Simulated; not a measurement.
# Na on Cu(111): the work function

The potential energy of an electron, averaged over planes parallel to the surface, for a clean slab of Cu(111) and one with Na on its upper face (PBE). Zero is each slab's Fermi level.

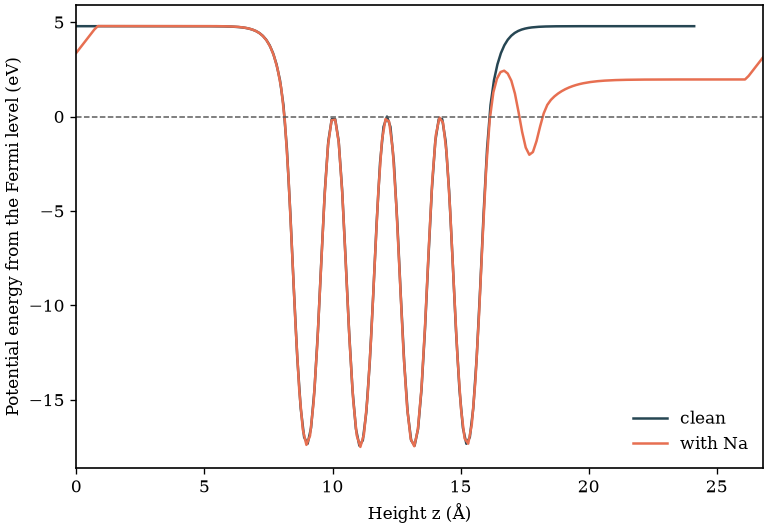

There is one Na atom to 22.6 Å² of surface. Na lowers the work function of the covered face from 4.79 to 1.96 eV; the bare lower face of the same slab stays at 4.79 eV. A drop means that the layer carries a dipole with its positive end outwards, of 0.35 e Å for each adsorbate. The slopes at the cell's edges are the counter-step of the dipole correction.

Unless a measurement is named, the values are calculated.

Measured cost of the runs behind these results (PBE, cutoff 420 eV), all on 4 threads of Intel Xeon at 2.70GHz, shared host:

| run | formula | atoms | k-mesh | wall time |
| --- | --- | --- | --- | --- |
| relaxation of atoms | Cu | 4 | 12×12×1 | 5.7 s |
| relaxation of atoms and DOS | NaCu16 | 17 | 6×6×1 | 2.3 min |
